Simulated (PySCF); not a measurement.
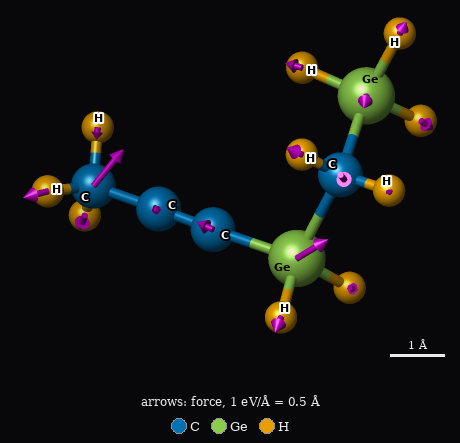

Starting geometry of C$_{4}$H$_{10}$Ge$_{2}$ with the computed forces as purple arrows. Style: ball-and-stick. Shown at a tilt.

The start comes from GFN2-xTB. Its atoms were then displaced at random by about 0.01 Å.

These are results of PBE0-D3(BJ)/def2-SVP geometry optimisation, gas phase (PySCF), not measurements. 

Question: What follows when this structure is relaxed?

Answer: It isn't relaxed: the largest force vector, on a C atom, is 1.81 eV/Å. The final displacements follow the starting forces only in part (cosine between the two patterns 0.39). The atom that moves furthest after the best rigid fit is an H atom (0.13 Å). Largest moves by element: H 0.13 Å, Ge 0.06 Å, C 0.04 Å. Among the contacts that change: C–Ge 1.847 → 1.898 Å, C–Ge 1.999 → 1.953 Å, Ge–H 1.504 → 1.542 Å, C–H 1.073 → 1.101 Å. Among the angles between lasting bonds that change: Ge–C–H 111.7° → 108.7°, H–C–H 110.5° → 107.9°, Ge–C–Ge 111.8° → 114.1°. Over 5 geometry steps the energy falls by 0.169 eV.

Run time: the PBE0-D3(BJ)/def2-SVP geometry optimisation behind this (16 atoms in its input) took 1.7 min on one thread of Arm Neoverse V1, with a peak memory of 0.74 GiB. The host was shared with other jobs, which can slow a run.
